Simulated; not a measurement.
# Molecular dynamics of GaH₂Cl (part 1 of 3)

GaH₂Cl, computed with RKS B3LYP/def2-SVP.

It belongs to a series of runs on one base structure; here: dynamics from the highest image of the converged band. Figures and captions count atoms from 1; the log counts them from 0 in places.

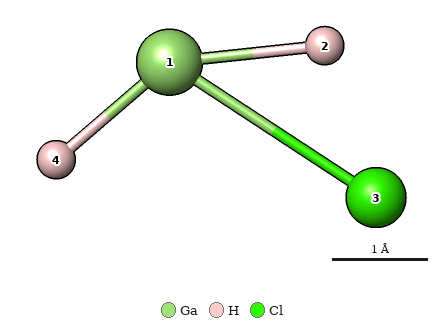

Fig. 1: The starting structure (ball-and-stick view, seen on its broad side; atoms are numbered from 1 in the order of the input). Sticks mark near contacts.

Input file:
```yaml
crystal:
  periodic: [false, false, false]
  atoms:
    - { symbol: Ga, position_ang: [-0.351931, 0.0, 0.492207] }
    - { symbol: H, position_ang: [1.032602, 0.0, 1.405587] }
    - { symbol: Cl, position_ang: [2.235551, 0.0, 0.216924] }
    - { symbol: H, position_ang: [-0.958522, 0.0, -0.984518] }
basis:
  gaussian: { orbitals: def2-SVP }
hamiltonian:
  xc: b3lyp
md:
  timestep: 0.5
  n_steps: 200
  ensemble: nve
  temperature: 100.0
  initial_velocities: maxwell_boltzmann
  seed: 9031
```

Machine: 1 thread of Arm Neoverse V1, 24 GiB of memory available, shared host.

Launch command:
```bash
dft run input.yaml --threads 1 --pin off --max-ram 2048MiB --backend cpu --events-out ev --progress --plain --runs-dir out
```

What the program printed:
```
Engine: dft, aarch64-unknown-linux-gnu
Functional definition: B3LYP
  parameter a0 = 0.2
  parameter ax = 0.72
  parameter ac = 0.81
  exchange = (1 - a0 - ax)*slater_x + ax*b88_x + a0*exact_x
  correlation = (1 - ac)*vwn_rpa_c + ac*lyp_c
619 factors; integrals over basis functions are off by at most 3.8e-4 eV
mean field evaluation 1: about -64921.7446 eV, gradient 2.5e1 eV
mean field evaluation 2: about -64916.5953 eV, gradient 4.9e1 eV
mean field evaluation 4: about -64923.1285 eV, gradient 2.6e0 eV
mean field evaluation 8: about -64923.1468 eV, gradient 2.3e-2 eV
mean field evaluation 16: about -64923.1468 eV, gradient 7.0e-6 eV
mean field -64923.14675982 eV, -2385.8816369340 hartree, gradient 7.0e-6 eV, S^2 0.000000; 0 other end points of the search recorded, 0 dependent functions left out
the calculation of the forces begins
reference -64923.14696108 eV, -2385.8816443303 hartree; 25, 25 occupied and 35, 35 virtual orbitals, 619 factors
md step     0: t =     0.00 fs  T =   100.0 K  F+E_penalty+E_count = -64923.14675982 eV  E_kin = 0.025852 eV  conserved = -64923.12090782 eV  (26 SCF iters)
these checks for a lower state are left out or cut short: starts, cluster_reference, orbital_swaps, neighbouring_geometries, increment
619 factors; integrals over basis functions are off by at most 3.8e-4 eV
mean field -64923.14650013 eV, -2385.8816273905 hartree, gradient 2.4e-5 eV, S^2 0.000000; 0 other end points of the search recorded, 0 dependent functions left out
the calculation of the forces begins
reference -64923.14670153 eV, -2385.8816347918 hartree; 25, 25 occupied and 35, 35 virtual orbitals, 619 factors
md step     1: t =     0.50 fs  T =    99.0 K  F+E_penalty+E_count = -64923.14650013 eV  E_kin = 0.025595 eV  conserved = -64923.12090484 eV  (22 SCF iters)
[... from here on the SCF iterations and repeated set-up lines of each step are left out, up to the last step ...]
md step     2: t =     1.00 fs  T =    96.2 K  F+E_penalty+E_count = -64923.14576633 eV  E_kin = 0.024868 eV  conserved = -64923.12089872 eV  (22 SCF iters)
md step     3: t =     1.50 fs  T =    91.9 K  F+E_penalty+E_count = -64923.14465084 eV  E_kin = 0.023761 eV  conserved = -64923.12089023 eV  (22 SCF iters)
md step     4: t =     2.00 fs  T =    86.7 K  F+E_penalty+E_count = -64923.14328518 eV  E_kin = 0.022404 eV  conserved = -64923.12088104 eV  (22 SCF iters)
md step     5: t =     2.50 fs  T =    81.1 K  F+E_penalty+E_count = -64923.14182410 eV  E_kin = 0.020954 eV  conserved = -64923.12087023 eV  (22 SCF iters)
md step     6: t =     3.00 fs  T =    75.7 K  F+E_penalty+E_count = -64923.14043768 eV  E_kin = 0.019578 eV  conserved = -64923.12085951 eV  (22 SCF iters)
md step     7: t =     3.50 fs  T =    71.3 K  F+E_penalty+E_count = -64923.13929462 eV  E_kin = 0.018445 eV  conserved = -64923.12084950 eV  (22 SCF iters)
md step     8: t =     4.00 fs  T =    68.5 K  F+E_penalty+E_count = -64923.13855199 eV  E_kin = 0.017711 eV  conserved = -64923.12084095 eV  (23 SCF iters)
md step     9: t =     4.50 fs  T =    67.7 K  F+E_penalty+E_count = -64923.13834513 eV  E_kin = 0.017511 eV  conserved = -64923.12083422 eV  (23 SCF iters)
md step    10: t =     5.00 fs  T =    69.4 K  F+E_penalty+E_count = -64923.13878107 eV  E_kin = 0.017952 eV  conserved = -64923.12082955 eV  (23 SCF iters)
md step    11: t =     5.50 fs  T =    73.9 K  F+E_penalty+E_count = -64923.13993433 eV  E_kin = 0.019107 eV  conserved = -64923.12082701 eV  (22 SCF iters)
md step    12: t =     6.00 fs  T =    81.3 K  F+E_penalty+E_count = -64923.14184583 eV  E_kin = 0.021019 eV  conserved = -64923.12082648 eV  (23 SCF iters)
md step    13: t =     6.50 fs  T =    91.7 K  F+E_penalty+E_count = -64923.14452506 eV  E_kin = 0.023697 eV  conserved = -64923.12082791 eV  (23 SCF iters)
md step    14: t =     7.00 fs  T =   104.9 K  F+E_penalty+E_count = -64923.14795377 eV  E_kin = 0.027123 eV  conserved = -64923.12083042 eV  (23 SCF iters)
md step    15: t =     7.50 fs  T =   120.9 K  F+E_penalty+E_count = -64923.15209427 eV  E_kin = 0.031261 eV  conserved = -64923.12083372 eV  (23 SCF iters)
md step    16: t =     8.00 fs  T =   139.5 K  F+E_penalty+E_count = -64923.15689748 eV  E_kin = 0.036060 eV  conserved = -64923.12083756 eV  (23 SCF iters)
md step    17: t =     8.50 fs  T =   160.4 K  F+E_penalty+E_count = -64923.16231142 eV  E_kin = 0.041471 eV  conserved = -64923.12084081 eV  (24 SCF iters)
md step    18: t =     9.00 fs  T =   183.5 K  F+E_penalty+E_count = -64923.16829113 eV  E_kin = 0.047448 eV  conserved = -64923.12084263 eV  (24 SCF iters)
md step    19: t =     9.50 fs  T =   208.7 K  F+E_penalty+E_count = -64923.17480762 eV  E_kin = 0.053963 eV  conserved = -64923.12084443 eV  (25 SCF iters)
md step    20: t =    10.00 fs  T =   236.0 K  F+E_penalty+E_count = -64923.18184681 eV  E_kin = 0.061001 eV  conserved = -64923.12084572 eV  (25 SCF iters)
md step    21: t =    10.50 fs  T =   265.2 K  F+E_penalty+E_count = -64923.18940998 eV  E_kin = 0.068563 eV  conserved = -64923.12084728 eV  (24 SCF iters)
md step    22: t =    11.00 fs  T =   296.5 K  F+E_penalty+E_count = -64923.19750287 eV  E_kin = 0.076652 eV  conserved = -64923.12085062 eV  (24 SCF iters)
md step    23: t =    11.50 fs  T =   329.8 K  F+E_penalty+E_count = -64923.20611588 eV  E_kin = 0.085258 eV  conserved = -64923.12085794 eV  (24 SCF iters)
md step    24: t =    12.00 fs  T =   364.9 K  F+E_penalty+E_count = -64923.21519423 eV  E_kin = 0.094322 eV  conserved = -64923.12087241 eV  (24 SCF iters)
md step    25: t =    12.50 fs  T =   401.1 K  F+E_penalty+E_count = -64923.22459729 eV  E_kin = 0.103700 eV  conserved = -64923.12089698 eV  (24 SCF iters)
md step    26: t =    13.00 fs  T =   437.6 K  F+E_penalty+E_count = -64923.23405449 eV  E_kin = 0.113119 eV  conserved = -64923.12093524 eV  (23 SCF iters)
md step    27: t =    13.50 fs  T =   472.4 K  F+E_penalty+E_count = -64923.24312233 eV  E_kin = 0.122133 eV  conserved = -64923.12098916 eV  (24 SCF iters)
md step    28: t =    14.00 fs  T =   503.3 K  F+E_penalty+E_count = -64923.25116390 eV  E_kin = 0.130106 eV  conserved = -64923.12105807 eV  (24 SCF iters)
md step    29: t =    14.50 fs  T =   527.0 K  F+E_penalty+E_count = -64923.25737355 eV  E_kin = 0.136239 eV  conserved = -64923.12113489 eV  (24 SCF iters)
md step    30: t =    15.00 fs  T =   540.3 K  F+E_penalty+E_count = -64923.26088642 eV  E_kin = 0.139681 eV  conserved = -64923.12120544 eV  (24 SCF iters)
md step    31: t =    15.50 fs  T =   540.6 K  F+E_penalty+E_count = -64923.26099936 eV  E_kin = 0.139752 eV  conserved = -64923.12124732 eV  (24 SCF iters)
md step    32: t =    16.00 fs  T =   527.1 K  F+E_penalty+E_count = -64923.25750606 eV  E_kin = 0.136274 eV  conserved = -64923.12123169 eV  (23 SCF iters)
md step    33: t =    16.50 fs  T =   502.7 K  F+E_penalty+E_count = -64923.25108671 eV  E_kin = 0.129949 eV  conserved = -64923.12113783 eV  (23 SCF iters)
md step    34: t =    17.00 fs  T =   474.3 K  F+E_penalty+E_count = -64923.24357354 eV  E_kin = 0.122606 eV  conserved = -64923.12096782 eV  (23 SCF iters)
md step    35: t =    17.50 fs  T =   453.0 K  F+E_penalty+E_count = -64923.23786060 eV  E_kin = 0.117099 eV  conserved = -64923.12076149 eV  (23 SCF iters)
md step    36: t =    18.00 fs  T =   451.3 K  F+E_penalty+E_count = -64923.23726884 eV  E_kin = 0.116678 eV  conserved = -64923.12059112 eV  (23 SCF iters)
md step    37: t =    18.50 fs  T =   479.3 K  F+E_penalty+E_count = -64923.24444713 eV  E_kin = 0.123912 eV  conserved = -64923.12053467 eV  (23 SCF iters)
md step    38: t =    19.00 fs  T =   540.0 K  F+E_penalty+E_count = -64923.26023225 eV  E_kin = 0.139600 eV  conserved = -64923.12063256 eV  (23 SCF iters)
md step    39: t =    19.50 fs  T =   627.5 K  F+E_penalty+E_count = -64923.28307709 eV  E_kin = 0.162216 eV  conserved = -64923.12086144 eV  (23 SCF iters)
md step    40: t =    20.00 fs  T =   728.3 K  F+E_penalty+E_count = -64923.30941355 eV  E_kin = 0.188268 eV  conserved = -64923.12114598 eV  (25 SCF iters)
md step    41: t =    20.50 fs  T =   825.4 K  F+E_penalty+E_count = -64923.33478740 eV  E_kin = 0.213390 eV  conserved = -64923.12139780 eV  (25 SCF iters)
md step    42: t =    21.00 fs  T =   903.8 K  F+E_penalty+E_count = -64923.35519754 eV  E_kin = 0.233643 eV  conserved = -64923.12155422 eV  (25 SCF iters)
md step    43: t =    21.50 fs  T =   953.4 K  F+E_penalty+E_count = -64923.36806940 eV  E_kin = 0.246475 eV  conserved = -64923.12159454 eV  (26 SCF iters)
md step    44: t =    22.00 fs  T =   971.2 K  F+E_penalty+E_count = -64923.37260961 eV  E_kin = 0.251076 eV  conserved = -64923.12153318 eV  (25 SCF iters)
md step    45: t =    22.50 fs  T =   960.2 K  F+E_penalty+E_count = -64923.36962725 eV  E_kin = 0.248225 eV  conserved = -64923.12140175 eV  (25 SCF iters)
md step    46: t =    23.00 fs  T =   927.7 K  F+E_penalty+E_count = -64923.36106983 eV  E_kin = 0.239836 eV  conserved = -64923.12123432 eV  (25 SCF iters)
md step    47: t =    23.50 fs  T =   883.7 K  F+E_penalty+E_count = -64923.34950281 eV  E_kin = 0.228444 eV  conserved = -64923.12105870 eV  (25 SCF iters)
md step    48: t =    24.00 fs  T =   838.5 K  F+E_penalty+E_count = -64923.33766779 eV  E_kin = 0.216774 eV  conserved = -64923.12089427 eV  (25 SCF iters)
md step    49: t =    24.50 fs  T =   802.3 K  F+E_penalty+E_count = -64923.32816094 eV  E_kin = 0.207407 eV  conserved = -64923.12075355 eV  (25 SCF iters)
md step    50: t =    25.00 fs  T =   783.6 K  F+E_penalty+E_count = -64923.32321649 eV  E_kin = 0.202571 eV  conserved = -64923.12064581 eV  (25 SCF iters)
md step    51: t =    25.50 fs  T =   789.0 K  F+E_penalty+E_count = -64923.32455243 eV  E_kin = 0.203974 eV  conserved = -64923.12057823 eV  (25 SCF iters)
md step    52: t =    26.00 fs  T =   822.7 K  F+E_penalty+E_count = -64923.33324185 eV  E_kin = 0.212682 eV  conserved = -64923.12055960 eV  (24 SCF iters)
md step    53: t =    26.50 fs  T =   885.7 K  F+E_penalty+E_count = -64923.34957129 eV  E_kin = 0.228970 eV  conserved = -64923.12060159 eV  (25 SCF iters)
md step    54: t =    27.00 fs  T =   975.4 K  F+E_penalty+E_count = -64923.37286975 eV  E_kin = 0.252152 eV  conserved = -64923.12071776 eV  (25 SCF iters)
md step    55: t =    27.50 fs  T =  1084.6 K  F+E_penalty+E_count = -64923.40132238 eV  E_kin = 0.280402 eV  conserved = -64923.12091991 eV  (25 SCF iters)
md step    56: t =    28.00 fs  T =  1201.5 K  F+E_penalty+E_count = -64923.43183197 eV  E_kin = 0.310623 eV  conserved = -64923.12120905 eV  (25 SCF iters)
md step    57: t =    28.50 fs  T =  1309.4 K  F+E_penalty+E_count = -64923.46006894 eV  E_kin = 0.338509 eV  conserved = -64923.12155992 eV  (25 SCF iters)
md step    58: t =    29.00 fs  T =  1388.8 K  F+E_penalty+E_count = -64923.48093396 eV  E_kin = 0.359030 eV  conserved = -64923.12190361 eV  (25 SCF iters)
md step    59: t =    29.50 fs  T =  1421.8 K  F+E_penalty+E_count = -64923.48967298 eV  E_kin = 0.367553 eV  conserved = -64923.12211963 eV  (25 SCF iters)
md step    60: t =    30.00 fs  T =  1398.9 K  F+E_penalty+E_count = -64923.48370756 eV  E_kin = 0.361644 eV  conserved = -64923.12206383 eV  (25 SCF iters)
md step    61: t =    30.50 fs  T =  1327.1 K  F+E_penalty+E_count = -64923.46471756 eV  E_kin = 0.343070 eV  conserved = -64923.12164711 eV  (25 SCF iters)
md step    62: t =    31.00 fs  T =  1233.2 K  F+E_penalty+E_count = -64923.43976562 eV  E_kin = 0.318818 eV  conserved = -64923.12094808 eV  (25 SCF iters)
md step    63: t =    31.50 fs  T =  1159.0 K  F+E_penalty+E_count = -64923.41988964 eV  E_kin = 0.299631 eV  conserved = -64923.12025825 eV  (24 SCF iters)
md step    64: t =    32.00 fs  T =  1143.8 K  F+E_penalty+E_count = -64923.41565776 eV  E_kin = 0.295706 eV  conserved = -64923.11995179 eV  (25 SCF iters)
md step    65: t =    32.50 fs  T =  1204.8 K  F+E_penalty+E_count = -64923.43168630 eV  E_kin = 0.311464 eV  conserved = -64923.12022181 eV  (25 SCF iters)
md step    66: t =    33.00 fs  T =  1326.6 K  F+E_penalty+E_count = -64923.46387517 eV  E_kin = 0.342954 eV  conserved = -64923.12092111 eV  (25 SCF iters)
md step    67: t =    33.50 fs  T =  1469.4 K  F+E_penalty+E_count = -64923.50156196 eV  E_kin = 0.379881 eV  conserved = -64923.12168087 eV  (25 SCF iters)
md step    68: t =    34.00 fs  T =  1588.9 K  F+E_penalty+E_count = -64923.53294465 eV  E_kin = 0.410768 eV  conserved = -64923.12217624 eV  (25 SCF iters)
md step    69: t =    34.50 fs  T =  1654.5 K  F+E_penalty+E_count = -64923.55000729 eV  E_kin = 0.427719 eV  conserved = -64923.12228817 eV  (25 SCF iters)
md step    70: t =    35.00 fs  T =  1657.3 K  F+E_penalty+E_count = -64923.55051558 eV  E_kin = 0.428434 eV  conserved = -64923.12208192 eV  (25 SCF iters)
md step    71: t =    35.50 fs  T =  1607.3 K  F+E_penalty+E_count = -64923.53723011 eV  E_kin = 0.415530 eV  conserved = -64923.12170035 eV  (25 SCF iters)
md step    72: t =    36.00 fs  T =  1526.2 K  F+E_penalty+E_count = -64923.51582610 eV  E_kin = 0.394549 eV  conserved = -64923.12127719 eV  (25 SCF iters)
md step    73: t =    36.50 fs  T =  1438.7 K  F+E_penalty+E_count = -64923.49283053 eV  E_kin = 0.371929 eV  conserved = -64923.12090199 eV  (25 SCF iters)
md step    74: t =    37.00 fs  T =  1367.6 K  F+E_penalty+E_count = -64923.47416324 eV  E_kin = 0.353541 eV  conserved = -64923.12062243 eV  (25 SCF iters)
md step    75: t =    37.50 fs  T =  1330.1 K  F+E_penalty+E_count = -64923.46430770 eV  E_kin = 0.343849 eV  conserved = -64923.12045872 eV  (25 SCF iters)
md step    76: t =    38.00 fs  T =  1336.4 K  F+E_penalty+E_count = -64923.46591529 eV  E_kin = 0.345496 eV  conserved = -64923.12041926 eV  (25 SCF iters)
md step    77: t =    38.50 fs  T =  1389.2 K  F+E_penalty+E_count = -64923.47963173 eV  E_kin = 0.359124 eV  conserved = -64923.12050786 eV  (25 SCF iters)
md step    78: t =    39.00 fs  T =  1482.7 K  F+E_penalty+E_count = -64923.50402798 eV  E_kin = 0.383303 eV  conserved = -64923.12072506 eV  (25 SCF iters)
md step    79: t =    39.50 fs  T =  1603.6 K  F+E_penalty+E_count = -64923.53562061 eV  E_kin = 0.414559 eV  conserved = -64923.12106123 eV  (25 SCF iters)
md step    80: t =    40.00 fs  T =  1731.4 K  F+E_penalty+E_count = -64923.56908074 eV  E_kin = 0.447597 eV  conserved = -64923.12148363 eV  (25 SCF iters)
md step    81: t =    40.50 fs  T =  1840.9 K  F+E_penalty+E_count = -64923.59782811 eV  E_kin = 0.475909 eV  conserved = -64923.12191878 eV  (25 SCF iters)
md step    82: t =    41.00 fs  T =  1907.1 K  F+E_penalty+E_count = -64923.61525383 eV  E_kin = 0.493013 eV  conserved = -64923.12224086 eV  (25 SCF iters)
md step    83: t =    41.50 fs  T =  1912.4 K  F+E_penalty+E_count = -64923.61669401 eV  E_kin = 0.494404 eV  conserved = -64923.12228970 eV  (25 SCF iters)
md step    84: t =    42.00 fs  T =  1856.3 K  F+E_penalty+E_count = -64923.60182212 eV  E_kin = 0.479880 eV  conserved = -64923.12194187 eV  (25 SCF iters)
md step    85: t =    42.50 fs  T =  1760.5 K  F+E_penalty+E_count = -64923.57634441 eV  E_kin = 0.455114 eV  conserved = -64923.12123016 eV  (25 SCF iters)
md step    86: t =    43.00 fs  T =  1666.6 K  F+E_penalty+E_count = -64923.55127614 eV  E_kin = 0.430850 eV  conserved = -64923.12042614 eV  (25 SCF iters)
md step    87: t =    43.50 fs  T =  1620.1 K  F+E_penalty+E_count = -64923.53876547 eV  E_kin = 0.418818 eV  conserved = -64923.11994712 eV  (25 SCF iters)
md step    88: t =    44.00 fs  T =  1647.4 K  F+E_penalty+E_count = -64923.54596170 eV  E_kin = 0.425883 eV  conserved = -64923.12007826 eV  (25 SCF iters)
md step    89: t =    44.50 fs  T =  1741.3 K  F+E_penalty+E_count = -64923.57090915 eV  E_kin = 0.450167 eV  conserved = -64923.12074214 eV  (25 SCF iters)
md step    90: t =    45.00 fs  T =  1864.8 K  F+E_penalty+E_count = -64923.60366411 eV  E_kin = 0.482100 eV  conserved = -64923.12156362 eV  (25 SCF iters)
md step    91: t =    45.50 fs  T =  1971.1 K  F+E_penalty+E_count = -64923.63173597 eV  E_kin = 0.509579 eV  conserved = -64923.12215726 eV  (25 SCF iters)
md step    92: t =    46.00 fs  T =  2024.9 K  F+E_penalty+E_count = -64923.64582617 eV  E_kin = 0.523479 eV  conserved = -64923.12234740 eV  (25 SCF iters)
md step    93: t =    46.50 fs  T =  2013.2 K  F+E_penalty+E_count = -64923.64264000 eV  E_kin = 0.520463 eV  conserved = -64923.12217749 eV  (25 SCF iters)
md step    94: t =    47.00 fs  T =  1944.3 K  F+E_penalty+E_count = -64923.62444832 eV  E_kin = 0.502651 eV  conserved = -64923.12179748 eV  (27 SCF iters)
md step    95: t =    47.50 fs  T =  1839.6 K  F+E_penalty+E_count = -64923.59693482 eV  E_kin = 0.475576 eV  conserved = -64923.12135836 eV  (27 SCF iters)
md step    96: t =    48.00 fs  T =  1725.0 K  F+E_penalty+E_count = -64923.56689912 eV  E_kin = 0.445936 eV  conserved = -64923.12096312 eV  (27 SCF iters)
md step    97: t =    48.50 fs  T =  1624.4 K  F+E_penalty+E_count = -64923.54059927 eV  E_kin = 0.419934 eV  conserved = -64923.12066529 eV  (27 SCF iters)
md step    98: t =    49.00 fs  T =  1556.3 K  F+E_penalty+E_count = -64923.52282847 eV  E_kin = 0.402343 eV  conserved = -64923.12048525 eV  (27 SCF iters)
md step    99: t =    49.50 fs  T =  1532.1 K  F+E_penalty+E_count = -64923.51651596 eV  E_kin = 0.396088 eV  conserved = -64923.12042749 eV  (26 SCF iters)
md step   100: t =    50.00 fs  T =  1555.4 K  F+E_penalty+E_count = -64923.52260375 eV  E_kin = 0.402112 eV  conserved = -64923.12049203 eV  (27 SCF iters)
md step   101: t =    50.50 fs  T =  1622.1 K  F+E_penalty+E_count = -64923.54003039 eV  E_kin = 0.419352 eV  conserved = -64923.12067807 eV  (26 SCF iters)
md step   102: t =    51.00 fs  T =  1720.5 K  F+E_penalty+E_count = -64923.56576414 eV  E_kin = 0.444784 eV  conserved = -64923.12097987 eV  (26 SCF iters)
md step   103: t =    51.50 fs  T =  1831.8 K  F+E_penalty+E_count = -64923.59494522 eV  E_kin = 0.473569 eV  conserved = -64923.12137584 eV  (27 SCF iters)
md step   104: t =    52.00 fs  T =  1932.1 K  F+E_penalty+E_count = -64923.62130442 eV  E_kin = 0.499494 eV  conserved = -64923.12181071 eV  (23 SCF iters)
md step   105: t =    52.50 fs  T =  1995.7 K  F+E_penalty+E_count = -64923.63810873 eV  E_kin = 0.515928 eV  conserved = -64923.12218107 eV  (27 SCF iters)
md step   106: t =    53.00 fs  T =  2001.8 K  F+E_penalty+E_count = -64923.63983212 eV  E_kin = 0.517496 eV  conserved = -64923.12233590 eV  (26 SCF iters)
md step   107: t =    53.50 fs  T =  1943.1 K  F+E_penalty+E_count = -64923.62444885 eV  E_kin = 0.502321 eV  conserved = -64923.12212828 eV  (27 SCF iters)
md step   108: t =    54.00 fs  T =  1833.6 K  F+E_penalty+E_count = -64923.59553708 eV  E_kin = 0.474016 eV  conserved = -64923.12152119 eV  (26 SCF iters)
md step   109: t =    54.50 fs  T =  1709.4 K  F+E_penalty+E_count = -64923.56261588 eV  E_kin = 0.441918 eV  conserved = -64923.12069815 eV  (26 SCF iters)
```

Cost: the B3LYP/def2-SVP dynamics run behind this (4 atoms in its input) needed 4.8 min of wall time on one thread of Arm Neoverse V1. The machine was shared, so the time is rough. The program was a development build.
